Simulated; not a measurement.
## Sc2CS2 MXene monolayer in a perpendicular field

What dipole does a perpendicular field induce in the Sc2CS2 MXene monolayer? A positive field points along +c.

Method: plane-wave DFT, PBE-D3(BJ), built-in PAW (set soft_1); PAW set soft_1.

## Step 1: Set-up

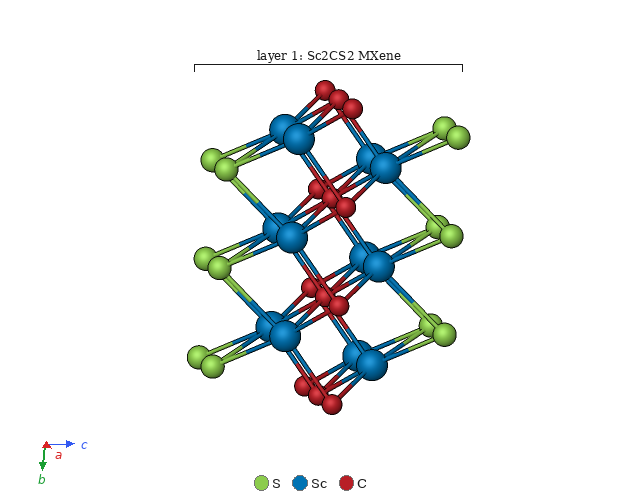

The starting structure, seen from the side, with the c axis across the page (sulfur green, scandium blue, carbon red). 2×3×1 cells are drawn. Some periodic images of atoms are drawn too.

The cell holds 5 atoms: 2 S, 2 Sc and 1 C. Its edges and angles: a = 3.226 Å, b = 3.226 Å, c = 43.216 Å, α = 90.0°, β = 90.0°, γ = 120.0°. Vacuum lies along c.

## Step 2: Relaxation

The starting cell is a guess, so the in-plane lattice and the atoms are relaxed first, with the slab cut off from its images along the normal.

input.yaml reads:

```yaml
crystal:
  lattice:
    - [3.22608, 0.0, 0.0]
    - [-1.61304, 2.7938672346, 0.0]
    - [0.0, 0.0, 43.2163980777]
  atoms:
    - { symbol: S, position: [0.3333333333, 0.6666666667, 0.4292352168] }
    - { symbol: Sc, position: [0.6666666667, 0.3333333333, 0.470545319] }
    - { symbol: C, position: [0.0, 0.0, 0.5] }
    - { symbol: Sc, position: [0.3333333333, 0.6666666667, 0.529454681] }
    - { symbol: S, position: [0.6666666667, 0.3333333333, 0.5707647832] }
  periodic: [true, true, false]
kpoints:
  mp_grid: { grid: [12, 12, 1] }
hamiltonian:
  xc: pbe
  dispersion: d3bj
  pseudopotentials: { kind: paw, paw: { folder: soft_1 } }
scf:
  occupations: { method: fermi_dirac, width: 0.05 }
  convergence: { dr2_threshold: 1.0e-09 }
relax:
  f_tol: 0.004
  max_steps: 90
  cell: {}
output:
  write_potential: true
  write_density: true
  volumetric_format: npy
```

On the command line:

```
$ dft run input.yaml --threads 2 --pin off --max-ram 3072MiB --backend cpu --events-out ev --progress --plain --runs-dir out
```

Numbers of over 12 decimals in the logs are rounded to 6 here.

Log:

```text
Warning: relax.cell: scf.convergence.dr2_threshold = 1e-9 eV is looser than the 1.92501461973e-10 eV advised for a relaxation that steers and ends on the stress (1e-10 eV for each atom of the cell: 5, times the square of relax.cell.stress_2d_tol = 0.05 N/m over 16.1 Å (the atoms' height at the walk's start and 5 Å past either face), 3.102e-2 GPa, over a crystal's default 0.05). What an SCF threshold leaves in a stress goes as its square root, and in the free energy as the threshold itself, and one threshold admits the most on a small cell: [figures from the program's tests cut] Set scf.convergence.dr2_threshold to 1.92501461973e-10 eV or tighter. [rest of the remark cut]
Engine: dft, x86_64-unknown-linux-gnu
Pseudopotentials: kind: paw
Pseudopotential: S, paw, valence charge 6, recommended cutoff 420 eV (normal), soft_1/S.paw
Pseudopotential: Sc, paw, valence charge 11, recommended cutoff 420 eV (normal), soft_1/Sc.paw
Pseudopotential: C, paw, valence charge 4, recommended cutoff 420 eV (normal), soft_1/C.paw
Functional definition: PBE
  parameter kappa = 0.804
  parameter beta = 0.066725
  exchange = pbe_x(kappa = kappa, mu = beta*pi^2/3)
  correlation = pbe_c(beta = beta)
Crystal: 5 atoms, lattice volume = 389.520 Å³
Basis set: ecut = 420 eV, 7741 PW (Γ), exchange–correlation on 48×48×600 points (8 copies of the dense FFT grid, shifted against one another)
Bands: 24, of which v1, the nominal top of the filled ones, is band 19 counted from 1 (18 counted from 0)
Symmetry: 12 space group operations
Space group: P-3m1 (ITA 164), of the structure as read, at distance tolerance 7.3e-5 Å
k-points: 19 of 144
Non-local potential: S, projectors of the file, l = 0: 2, l = 1: 2, l = 2: 1
Non-local potential: Sc, projectors of the file, l = 0: 3, l = 1: 2, l = 2: 3, l = 3: 1
Non-local potential: C, projectors of the file, l = 0: 2, l = 1: 2, l = 2: 1
PAW form: soft (Blöchl's): semilocal exchange-correlation on the pseudo side does not see the compensation charge
PAW one-centre angular grid: S, 110 points (default); XC on 64 Gauss nodes
PAW one-centre angular grid: Sc, 590 points (default); XC on 64 Gauss nodes
PAW one-centre angular grid: C, 110 points (default); XC on 64 Gauss nodes
Initial density: superposition of atomic densities (neutral atoms: chi_scale 0, normalization atom)
Initial wavefunctions: pseudopotential atomic-orbital guess
Functional: x = pbe(κ = 0.804, μ = 0.219515), c = pbe(β = 0.066725)
SCF iter   1: F=—  HF=-6336.372895 eV  |F-HF|=—  |Δ(HF+E_count)|=         —  Δρ=4.74e-2  dr2=2.94e1  ethr=3.10e-3  ⟨swp⟩=11.8  Hψ=3440  notcnv=0
preconditioner: auto → LDOS  [metal: Δε(μ)=0.127 eV  Ē_g=7.580 eV  σ=0.050 eV  W_gap=0.47  n_scr=24 (ndim 8)  ℏωp=8.8 eV  f_vac=0.764  D(μ)=3.03/eV (n_scr^D=16)  β→1.0]
SCF iter   2: F=—  HF=-6351.992980 eV  |F-HF|=—  |Δ(HF+E_count)|=    1.56e1  Δρ=9.80e-2  dr2=1.20e2  ethr=3.10e-3  ⟨swp⟩=7.4  Hψ=1708  notcnv=0  defer=2  recentre
SCF iter   3: F=—  HF=-6331.787284 eV  |F-HF|=—  |Δ(HF+E_count)|=    2.02e1  Δρ=9.87e-3  dr2=1.68e0  ethr=3.10e-3  ⟨swp⟩=5.8  Hψ=1516  notcnv=0  defer=2
SCF iter   4: F=—  HF=-6331.612430 eV  |F-HF|=—  |Δ(HF+E_count)|=   1.75e-1  Δρ=4.58e-3  dr2=5.97e-2  ethr=3.10e-3  ⟨swp⟩=2.3  Hψ=757  notcnv=0  defer=2
SCF iter   5: F=—  HF=-6331.613491 eV  |F-HF|=—  |Δ(HF+E_count)|=   1.06e-3  Δρ=2.28e-3  dr2=2.32e-2  ethr=1.57e-4  ⟨swp⟩=4.4  Hψ=1380  notcnv=0  defer=2
SCF iter   6: F=—  HF=-6331.607815 eV  |F-HF|=—  |Δ(HF+E_count)|=   5.68e-3  Δρ=7.64e-4  dr2=5.02e-3  ethr=6.10e-5  ⟨swp⟩=3.2  Hψ=934  notcnv=0  defer=2
SCF iter   7: F=—  HF=-6331.607033 eV  |F-HF|=—  |Δ(HF+E_count)|=   7.82e-4  Δρ=2.07e-4  dr2=1.00e-3  ethr=1.32e-5  ⟨swp⟩=2.7  Hψ=809  notcnv=0  defer=2
SCF iter   8: F=—  HF=-6331.606965 eV  |F-HF|=—  |Δ(HF+E_count)|=   6.84e-5  Δρ=4.75e-5  dr2=1.18e-5  ethr=2.64e-6  ⟨swp⟩=2.2  Hψ=711  notcnv=0  defer=2
SCF iter   9: F=—  HF=-6331.606959 eV  |F-HF|=—  |Δ(HF+E_count)|=   5.55e-6  Δρ=2.30e-5  dr2=9.01e-6  ethr=3.10e-8  ⟨swp⟩=3.7  Hψ=1109  notcnv=0  defer=2
SCF iter  10: F=—  HF=-6331.606960 eV  |F-HF|=—  |Δ(HF+E_count)|=   1.25e-6  Δρ=9.81e-6  dr2=2.04e-6  ethr=2.37e-8  ⟨swp⟩=1.6  Hψ=511  notcnv=0  defer=2
SCF iter  11: F=—  HF=-6331.606846 eV  |F-HF|=—  |Δ(HF+E_count)|=   1.15e-4  Δρ=1.58e-6  dr2=4.07e-8  ethr=5.36e-9  ⟨swp⟩=2.2  Hψ=700  notcnv=0  defer=2
SCF iter  12: F=-6331.606846 eV  HF=-6331.606846 eV  |F-HF|=1.76e-9  |Δ(HF+E_count)|=   2.95e-8  Δρ=3.51e-7  dr2=6.62e-10  ethr=2.63e-12  ⟨swp⟩=11.8  Hψ=4571  notcnv=0
SCF 1 converged in 12 iterations: F = -6331.606846 eV  dr2 = 6.62e-10
  greatest PAW one-centre occupation: 0.998 electrons in one spin orbital (limit 2), on the Sc atom at site 3 (counted from 0), in its partial waves of l = 0
relax step   1: F+E_penalty+E_count = -6331.60684561 eV  Δ(F+E_penalty+E_count) = +0.000e0 eV  max|allowed force component| = 6.544e-1 eV/Å  Δτ_max = 0.0000 Å  P = +4.433 N/m  Ω = 389.520 Å³  fix = [c, alpha, beta]  reactions: c +0.000 N/m  (12 SCF iters, accepted)
Crystal: 5 atoms, lattice volume = 396.367 Å³
Basis set: ecut = 420 eV, 7897 PW (Γ), exchange–correlation on 48×48×600 points (8 copies of the dense FFT grid, shifted against one another)
Initial density: handed on by an earlier stage of this run
Initial wavefunctions: those handed on with the density
SCF iter   1: F=—  HF=-6331.916693 eV  |F-HF|=—  |Δ(HF+E_count)|=         —  Δρ=1.52e-2  dr2=5.37e0  ethr=3.10e-3  ⟨swp⟩=18.6  Hψ=3349  notcnv=0
preconditioner: auto → LDOS  [metal: Δε(μ)=0.113 eV  Ē_g=7.126 eV  σ=0.050 eV  W_gap=0.49  n_scr=24 (ndim 8)  ℏωp=8.7 eV  f_vac=0.764  D(μ)=2.62/eV (n_scr^D=14)  β→1.0]
SCF iter   2: F=—  HF=-6331.729986 eV  |F-HF|=—  |Δ(HF+E_count)|=   1.87e-1  Δρ=6.32e-3  dr2=1.02e0  ethr=3.10e-3  ⟨swp⟩=3.7  Hψ=905  notcnv=0  defer=1
SCF iter   3: F=—  HF=-6331.671467 eV  |F-HF|=—  |Δ(HF+E_count)|=   5.85e-2  Δρ=9.80e-4  dr2=1.13e-2  ethr=2.69e-3  ⟨swp⟩=2.1  Hψ=757  notcnv=0  defer=1
SCF iter   4: F=—  HF=-6331.664815 eV  |F-HF|=—  |Δ(HF+E_count)|=   6.65e-3  Δρ=1.87e-4  dr2=7.19e-4  ethr=2.98e-5  ⟨swp⟩=3.6  Hψ=1134  notcnv=0  defer=3
SCF iter   5: F=—  HF=-6331.664852 eV  |F-HF|=—  |Δ(HF+E_count)|=   3.68e-5  Δρ=8.25e-5  dr2=9.63e-5  ethr=1.89e-6  ⟨swp⟩=2.7  Hψ=862  notcnv=0  defer=2
SCF iter   6: F=—  HF=-6331.664896 eV  |F-HF|=—  |Δ(HF+E_count)|=   4.40e-5  Δρ=2.16e-5  dr2=3.10e-6  ethr=2.53e-7  ⟨swp⟩=2.5  Hψ=740  notcnv=0  defer=2
SCF iter   7: F=—  HF=-6331.664784 eV  |F-HF|=—  |Δ(HF+E_count)|=   1.12e-4  Δρ=6.89e-6  dr2=3.71e-7  ethr=8.16e-9  ⟨swp⟩=3.7  Hψ=1015  notcnv=0  defer=2
[...]
relax step   5: F+E_penalty+E_count = -6331.75055231 eV  Δ(F+E_penalty+E_count) = -4.386e-2 eV  max|allowed force component| = 7.878e-2 eV/Å  Δτ_max = 0.1131 Å  P = +0.803 N/m  Ω = 425.160 Å³  energy of the carried Pulay correction = -1.912e-3 eV  fix = [c, alpha, beta]  reactions: c +0.000 N/m  (9 SCF iters, accepted)
relax step   6: F+E_penalty+E_count = -6331.73543462 eV  Δ(F+E_penalty+E_count) = +1.512e-2 eV  max|allowed force component| = 6.897e-1 eV/Å  Δτ_max = 0.1951 Å  P = +1.086 N/m  Ω = 455.639 Å³  energy of the carried Pulay correction = -3.419e-3 eV  fix = [c, alpha, beta]  (9 SCF iters, rejected (line search))
relax step   7: F+E_penalty+E_count = -6331.77026797 eV  Δ(F+E_penalty+E_count) = -1.972e-2 eV  max|allowed force component| = 9.389e-2 eV/Å  Δτ_max = 0.0589 Å  P = +0.356 N/m  Ω = 436.753 Å³  energy of the carried Pulay correction = -2.498e-3 eV  fix = [c, alpha, beta]  reactions: c +0.000 N/m  (9 SCF iters, accepted)
relax step   8: F+E_penalty+E_count = -6331.78003668 eV  Δ(F+E_penalty+E_count) = -9.769e-3 eV  max|allowed force component| = 5.520e-2 eV/Å  Δτ_max = 0.0754 Å  P = +0.463 N/m  Ω = 446.824 Å³  energy of the carried Pulay correction = -2.994e-3 eV  fix = [c, alpha, beta]  reactions: c +0.000 N/m  (9 SCF iters, accepted)
relax step   9: F+E_penalty+E_count = -6331.78077928 eV  Δ(F+E_penalty+E_count) = -7.426e-4 eV  max|allowed force component| = 1.507e-2 eV/Å  Δτ_max = 0.0057 Å  P = +0.074 N/m  Ω = 448.154 Å³  energy of the carried Pulay correction = -3.059e-3 eV  fix = [c, alpha, beta]  reactions: c +0.000 N/m  (7 SCF iters, accepted)
relax step  10: F+E_penalty+E_count = -6331.78079811 eV  Δ(F+E_penalty+E_count) = -1.884e-5 eV  max|allowed force component| = 3.395e-3 eV/Å  Δτ_max = 0.0006 Å  P = +0.013 N/m  Ω = 448.314 Å³  energy of the carried Pulay correction = -3.067e-3 eV  fix = [c, alpha, beta]  reactions: c +0.000 N/m  (6 SCF iters, accepted)
relax step  11: F+E_penalty+E_count = -6331.78815485 eV  Δ(F+E_penalty+E_count) = -7.357e-3 eV  max|allowed force component| = 2.918e-3 eV/Å  Δτ_max = 0.0000 Å  P = +0.142 N/m  Ω = 448.314 Å³  fix = [c, alpha, beta]  reactions: c +0.000 N/m  stress off target by 1.42e-1 N/m on what of the cell is left free  SCF on the basis re-selected at this cell (its energy is not comparable with the rows above)  (5 SCF iters)
relax step  12: F+E_penalty+E_count = -6331.78823148 eV  Δ(F+E_penalty+E_count) = -7.663e-5 eV  max|allowed force component| = 8.059e-3 eV/Å  Δτ_max = 0.0049 Å  P = +0.004 N/m  Ω = 449.674 Å³  energy of the carried Pulay correction = -6.386e-5 eV  fix = [c, alpha, beta]  reactions: c +0.000 N/m  (7 SCF iters, accepted)
relax step  13: F+E_penalty+E_count = -6331.78823506 eV  Δ(F+E_penalty+E_count) = -3.578e-6 eV  max|allowed force component| = 9.773e-4 eV/Å  Δτ_max = 0.0010 Å  P = +0.001 N/m  Ω = 449.731 Å³  energy of the carried Pulay correction = -6.656e-5 eV  fix = [c, alpha, beta]  reactions: c +0.000 N/m  (6 SCF iters, accepted)
iter 1 solved again at ethr=2.54e-7 eV; its pass at ethr=3.10e-3 eV (dr2=9.64e-5 eV) is discarded
SCF iter   1: F=—  HF=-6331.788299 eV  |F-HF|=—  |Δ(HF+E_count)|=         —  Δρ=5.86e-6  dr2=2.20e-8  ethr=2.54e-7  ⟨swp⟩=5.9  Hψ=5113  notcnv=0
eigensolver tolerance schedule: the retry pair's looser diagonalisation over-reported the residual by 4386.50 of it (diagonalisation noise at 0.56 of the residual, at the tolerance the schedule requests for it); recorded, not acted on — ethr = c·dr2/N_el stays at c = 1.0e-1
preconditioner: auto → LDOS  [metal: Δε(μ)=0.026 eV  Ē_g=7.012 eV  σ=0.050 eV  W_gap=0.13  n_scr=24 (ndim 8)  ℏωp=8.2 eV  f_vac=0.782  D(μ)=3.49/eV (n_scr^D=16)  β→1.0]
SCF iter   2: F=—  HF=-6331.788307 eV  |F-HF|=—  |Δ(HF+E_count)|=   7.71e-6  Δρ=2.07e-6  dr2=3.83e-8  ethr=5.78e-11  ⟨swp⟩=5.3  Hψ=1655  notcnv=0
SCF iter   3: F=—  HF=-6331.788307 eV  |F-HF|=—  |Δ(HF+E_count)|=   2.33e-8  Δρ=5.30e-7  dr2=1.51e-9  ethr=5.78e-11  ⟨swp⟩=3.2  Hψ=929  notcnv=0
SCF iter   4: F=-6331.788307 eV  HF=-6331.788307 eV  |F-HF|=1.47e-9  |Δ(HF+E_count)|=   2.66e-9  Δρ=2.69e-7  dr2=5.66e-10  ethr=2.63e-12  ⟨swp⟩=17.4  Hψ=4119  notcnv=0
SCF 14 converged in 4 iterations: F = -6331.788307 eV  dr2 = 5.66e-10
relax step  14: F+E_penalty+E_count = -6331.78830657 eV  Δ(F+E_penalty+E_count) = -7.151e-5 eV  max|allowed force component| = 1.002e-3 eV/Å  Δτ_max = 0.0000 Å  P = +0.001 N/m  Ω = 449.731 Å³  fix = [c, alpha, beta]  reactions: c +0.000 N/m  stress off target by 8.87e-4 N/m on what of the cell is left free  SCF on the basis re-selected at this cell (its energy is not comparable with the rows above)  (4 SCF iters)
basis re-selected at this cell: Δ(F+E_penalty+E_count) = -7.151e-5 eV, ΔP = +0.000 N/m vs the last step (what re-selecting the basis moved, of the pressure what is left beyond the Pulay correction that the steps carried, after the strain that the cell walked since its last selection, with what the two solves' SCF thresholds leave and, on support functions, any second-order correction that the steps lacked; it is no m [...]
SCF converged after 4 iterations
Free energy (F): -6331.788307 eV
Harris-Foulkes:  -6331.788307 eV  (|F-HF|=1.47e-9)
Internal energy: -6331.759148 eV  (E = F + TS)
E sigma→0 (E₀):  -6331.773728 eV
Entropy (-TS):   -0.029158 eV (-5.832 meV/atom)
Fermi energy:    -6.842727 eV
--- Per-component energies (eV) ---
  E_band       = -851.054698
  E_kinetic    = 710.033533
  E_local      = -109561.916909  (includes V_loc(G=0)·N_el)
  E_nonlocal   = 375.143237
  E_hartree    = 54214.957262
  E_xc         = -396.826368
  E_vxc        = -434.727949  (∫ρ·V_xc dr)
  E_paw        = -3296.345333  (= ΣΔE_a)
  E_vpaw       = -369.500268  (= ΣTr[D̂ρ^β])
  E_aug_tail   = 0.000099  (compensation charges beyond the density's cutoff)
  E_ewald      = 51624.541956
  E_disp       = -1.346626  (pairwise vdW)
  E_smearing   = -0.029158  (= −TS)
  E_closure    = -0.000000  (closes the sum)
  Σ components = -6331.788307   (vs F -6331.788307, Δ=0.00e0)
--- Forces (eV/Å), atoms counted from 1 ---
  atom   1  S      0.00000000     0.00000000     0.00010226
  atom   2  Sc     0.00000000    -0.00000000    -0.00100222
  atom   3  C     -0.00000000     0.00000000     0.00000000
  atom   4  Sc     0.00000000     0.00000000     0.00100222
  atom   5  S      0.00000000    -0.00000000    -0.00010226
  max |Σ_I F_I| component: 1.86e-17 eV/Å
--- 2D stress c σ (N/m, compression-positive) ---
        0.000887      -0.000000      -0.000000
        0.000000       0.000887      -0.000000
       -0.000000      -0.000000       0.000000
  P = ½ c Tr σ = 0.0009 N/m
--- Band table (eV; the first three rows and the last of 19) ---
  k-point 0: bands = [... 15 lower, -7.0142, -7.0142, -6.1806, -5.4803, -5.4803, -3.7225, -3.7225, -3.3913, ... 1 higher]
  k-point 1: bands = [... 15 lower, -7.4205, -7.0404, -6.0353, -5.9876, -5.6978, -3.7597, -3.5154, -3.2549, ... 1 higher]
  k-point 2: bands = [... 15 lower, -7.6061, -7.1205, -6.9457, -6.1007, -6.0834, -4.0638, -3.1747, -2.9074, ... 1 higher]
  k-point 18: bands = [... 15 lower, -8.2642, -8.2642, -7.6066, -7.6066, -7.4069, -2.8247, -2.8247, -2.7852, ... 1 higher]
  the weakly bound empty levels are not read free of the cell's end (no_gap_told)
--- Relaxed structure (12 steps of the walk, 11 accepted, 2 SCFs on fresh bases) ---
  F+E_penalty+E_count = -6331.78830657 eV   max|allowed force component| = 1.002e-3 eV/Å   (the final SCF, on the basis selected at the relaxed cell)
  cell:  # Å, volume = 449.7307 Å³
    - [3.466464, 0, 0]
    - [-1.733232, 3.002046, 0]
    - [0, 0, 43.2163980777]
  atoms:
    - { symbol: S, position: [0.333333, 0.666667, 0.435228] }
    - { symbol: Sc, position: [0.666667, 0.333333, 0.469143] }
    - { symbol: C, position: [0, 0, 0.5] }
    - { symbol: Sc, position: [0.333333, 0.666667, 0.530857] }
    - { symbol: S, position: [0.666667, 0.333333, 0.564772] }
```

Elapsed: 77 s, on 2 threads of Intel Xeon Platinum 8559C (Emerald Rapids), shared host; peak memory 0.74 GiB.

The steps of the relaxation:

| step | energy less that of the first step (eV) | largest force component (eV/Å) | volume (Å³) |
| --- | --- | --- | --- |
| 1 | 0.0000 | 0.6544 | 389.52 |
| 2 | -0.0579 | 0.2716 | 396.37 |
| 3 | -0.0880 | 0.2271 | 405.96 |
| 4 | -0.0999 | 0.2351 | 410.34 |
| 5 | -0.1437 | 0.0788 | 425.16 |
| 6 | -0.1286 | 0.6897 | 455.64 |
| 7 | -0.1634 | 0.0939 | 436.75 |
| 8 | -0.1732 | 0.0552 | 446.82 |
| 9 | -0.1739 | 0.0151 | 448.15 |
| 10 | -0.1740 | 0.0034 | 448.31 |
| 11* | -0.1813 | 0.0029 | 448.31 |
| 12 | -0.1814 | 0.0081 | 449.67 |
| 13 | -0.1814 | 0.0010 | 449.73 |
| 14* | -0.1815 | 0.0010 | 449.73 |

Relaxation steps marked * repeat the geometry before them on a plane-wave basis chosen anew for their cell, so energy and pressure can jump there. Relaxation step 6 was tried and not accepted.

The run keeps the 12 symmetry operations that it works with, so distortions that break them were not tested.

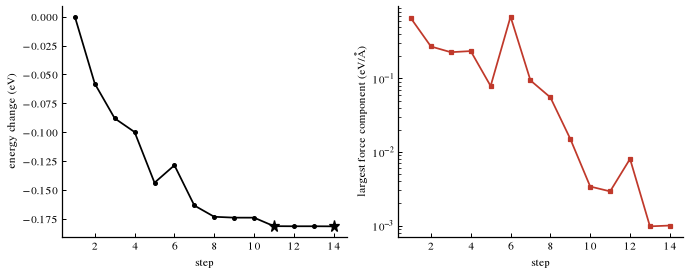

Energy and largest force along the relaxation. Stars mark steps on a basis chosen anew.

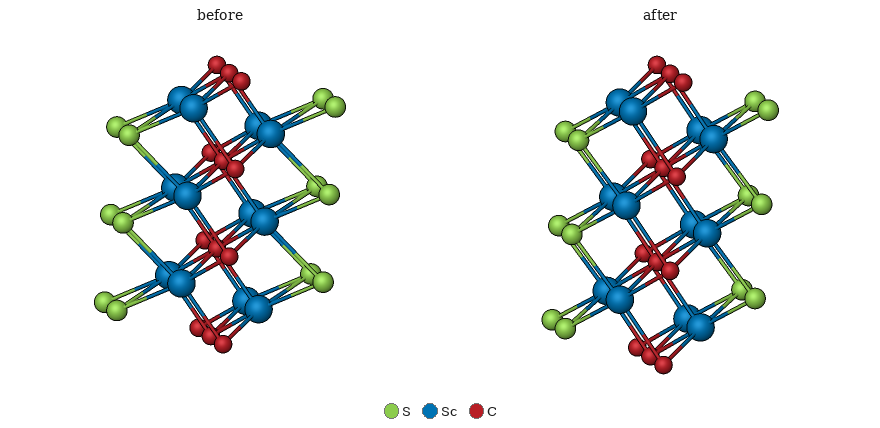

Before and after, at one scale.

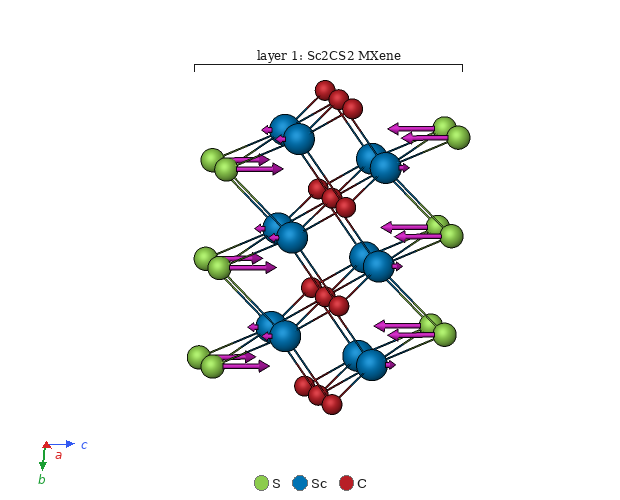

Displacements in the relaxation, exaggerated, measured against the changing cell; the longest in the cell stands for 0.26 Å. 2×3×1 cells are drawn. Some periodic images of atoms are drawn too.

| cell as run | before | after | change |
| --- | --- | --- | --- |
| a (Å) | 3.226 | 3.466 | +7.5 % |
| b (Å) | 3.226 | 3.466 | +7.5 % |

The atoms that moved most (Å, along periodic axes as changes of fractional coordinates times the final cell, across vacuum about the mean position):

| atom | dx | dy | dz | length |
| --- | --- | --- | --- | --- |
| S1 | 0.000 | 0.000 | 0.259 | 0.259 |
| S5 | 0.000 | 0.000 | -0.259 | 0.259 |
| Sc4 | 0.000 | 0.000 | 0.061 | 0.061 |
| Sc2 | 0.000 | 0.000 | -0.061 | 0.061 |

Final coordinates:

```xyz
5
Lattice="3.4665 0.0000 0.0000 -1.7332 3.0020 0.0000 0.0000 0.0000 43.2164" Properties=species:S:1:pos:R:3
S     0.0000    2.0014   18.8090
Sc    1.7332    1.0007   20.2747
C     0.0000    0.0000   21.6082
Sc    0.0000    2.0014   22.9417
S     1.7332    1.0007   24.4074
```

This step gave:

```yaml
energy_at_zero_smearing: -6331.7737 eV
```

The lattice constant a goes from 3.226 to 3.466 Å.

(Part 1 of 2 ends here.)

[Logs are printed without paths, hosts, clocks, repeated set-up lines and the standing remarks that a program may print on its own settings, such as how far it seeks lower states.]

[Hosts, paths, dates, database ids (printed as entryN), source tags and the programs' standing remarks are cut or masked in the printed files.]

[Maps of the electrostatic potential energy from the program leave out the sawtooth potential of an applied field or a dipole correction, so their vacuum need not be flat; planar profiles and work functions include it.]
